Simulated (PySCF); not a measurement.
## Run report: Si₂PNH₇ (charge −1), NMR shielding calculation

Si₂PNH₇, charge −1, computed with GIAO PBE0/pcSseg-1 NMR shielding, non-relativistic, gas phase (PySCF 2.14.0).

The geometry comes from this level: GFN2-xTB, normal-mode sample at 600 K. It belongs to a series of runs on one base structure; here: normal-mode sample 3 at 600 K. Figures and captions count atoms from 1; the log counts them from 0 in places.

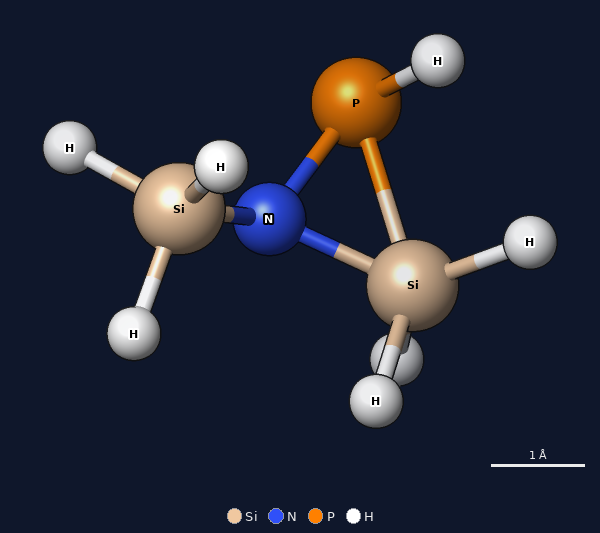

*The structure (ball-and-stick view, seen at a tilt).*

The input
```
{"job": {"kind": "nmr", "xc": "PBE0", "basis": "pcSseg-1"}, "charge": -1, "multiplicity": 1}
Si    -0.961358    -1.356569    -0.027976
N     -0.261872     0.062262    -0.654677
Si     1.201942     0.709685    -0.052287
P     -0.741484     1.801422    -0.484071
H     -2.141786    -1.368648    -1.016407
H     -1.137792    -1.668586     1.430833
H     -0.133630    -2.565987    -0.360598
H      1.496714     1.271979     1.383605
H      1.826507     1.088083    -1.521668
H      1.978812    -0.728273     0.134862
H     -0.666392     1.924035     0.981980
```

The first line tells a small driver script what to run in PySCF; the rest is the geometry in Å.

Hardware: 1 CPU thread, shared host.

Run as:
```bash
OMP_NUM_THREADS=1 python <driver script> task.json out
```

Output
```
coarse grid: 10280 points
cycle   1  E = -978.7026294439  dE =  1.433e-01  |g| = 5.112e-01  |ddm| = 3.153e+00
cycle   2  E = -978.5435423678  dE =  1.591e-01  |g| = 9.537e-01  |ddm| = 2.144e+00
cycle   3  E = -978.7705954688  dE = -2.271e-01  |g| = 8.143e-02  |ddm| = 1.461e+00
cycle   4  E = -978.7719150760  dE = -1.320e-03  |g| = 3.442e-02  |ddm| = 1.660e-01
cycle   5  E = -978.7722494085  dE = -3.343e-04  |g| = 7.269e-03  |ddm| = 7.392e-02
cycle   6  E = -978.7722632419  dE = -1.383e-05  |g| = 1.578e-03  |ddm| = 1.462e-02
cycle   7  E = -978.7722639586  dE = -7.166e-07  |g| = 4.178e-04  |ddm| = 3.054e-03
final grid: 84376 points
cycle   8  E = -978.7933050285  dE = -9.035e-06  |g| = 4.751e-03  |ddm| = 1.816e-02
cycle   9  E = -978.7932945227  dE =  1.051e-05  |g| = 8.272e-03  |ddm| = 1.426e-02
cycle  10  E = -978.7933099127  dE = -1.539e-05  |g| = 7.458e-04  |ddm| = 9.230e-03
cycle  11  E = -978.7933100524  dE = -1.397e-07  |g| = 2.082e-04  |ddm| = 1.596e-03
cycle  12  E = -978.7933100648  dE = -1.239e-08  |g| = 3.296e-05  |ddm| = 4.135e-04
cycle  13  E = -978.7933100652  dE = -4.038e-10  |g| = 1.155e-05  |ddm| = 8.696e-05
```

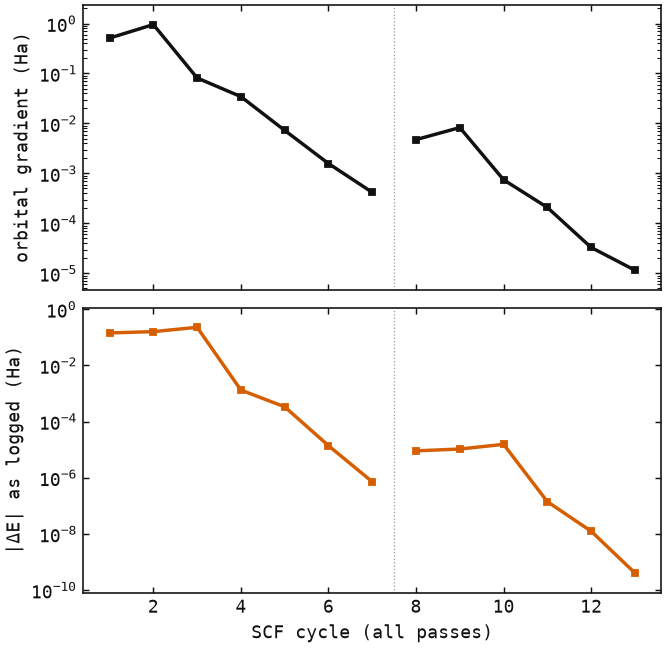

*Convergence of the self-consistent field: orbital gradient and size of the energy change against the SCF cycle. The dotted line marks the change from a coarse to the final integration grid.*

The first 7 cycles use a coarse grid, the final grid takes over at cycle 8, and the field converges after 13 cycles in all.

```
converged SCF energy = -978.7933100652

GIAO shielding tensors (ppm)
atom      isotropic    diamagn.    paramagn.     s11        s22        s33       span
  0 Si     399.730     878.634    -478.904    325.914    363.986    509.289    183.374
  1 N      308.599     324.484     -15.885    188.917    314.579    422.301    233.384
  2 Si     513.736     874.016    -360.281    352.700    569.356    619.150    266.450
  3 P      265.422     965.058    -699.636    105.695    227.983    462.588    356.893
  4 H       25.948      28.092      -2.144     22.304     23.897     31.643      9.339
  5 H       26.748      28.924      -2.175     23.497     25.057     31.691      8.194
  6 H       26.270      29.592      -3.322     22.793     24.932     31.084      8.291
  7 H       24.425      27.410      -2.985     20.449     23.317     29.509      9.060
  8 H       23.988      26.597      -2.609     20.098     23.387     28.480      8.382
  9 H       24.495      28.688      -4.193     19.482     23.459     30.544     11.061
 10 H       27.075      29.561      -2.486     21.871     26.148     33.205     11.334
```

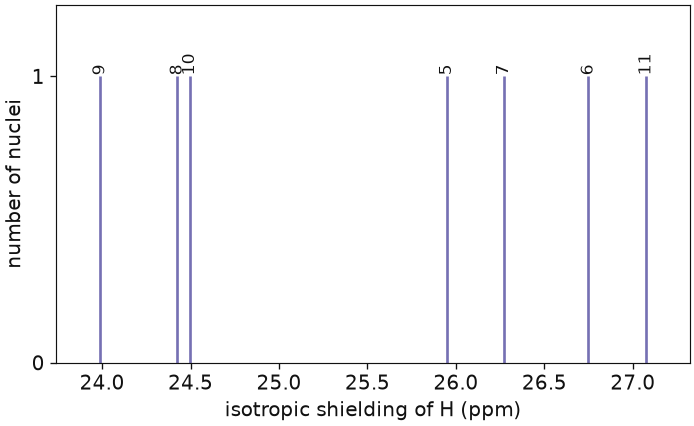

*Isotropic shieldings of the hydrogen nuclei in this fixed geometry, labelled by atom number; shielding grows to the right, so chemical shift grows to the left.*

The least shielded is H9 (24.0 ppm), the most shielded H11 (27.1 ppm).

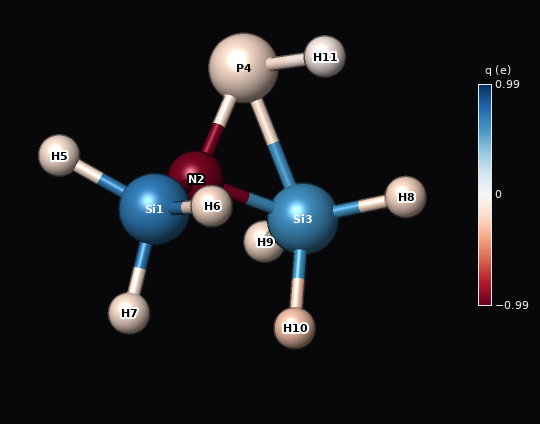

*IAO charges, as the colour of each atom (ball-and-stick view, seen at a tilt; atoms are numbered from 1 in the order of the input).*

By element: Si +0.61 to +0.69, N −0.94, P −0.17 and H −0.28 to −0.08 e.

Results in brief

```tsv
quantity	value
outcome	converged
total energy	−978.793310 hartree
HOMO	−0.57 eV
LUMO	3.86 eV
isotropic shielding, Si	399.7 to 513.7 ppm
isotropic shielding, N	308.6 ppm
isotropic shielding, P	265.4 ppm
isotropic shielding, H	24.0 to 27.1 ppm
wall time	12 s
peak memory	0.6 GiB
```

Hardware used: one thread of Arm Neoverse V1. The machine was shared with other jobs.
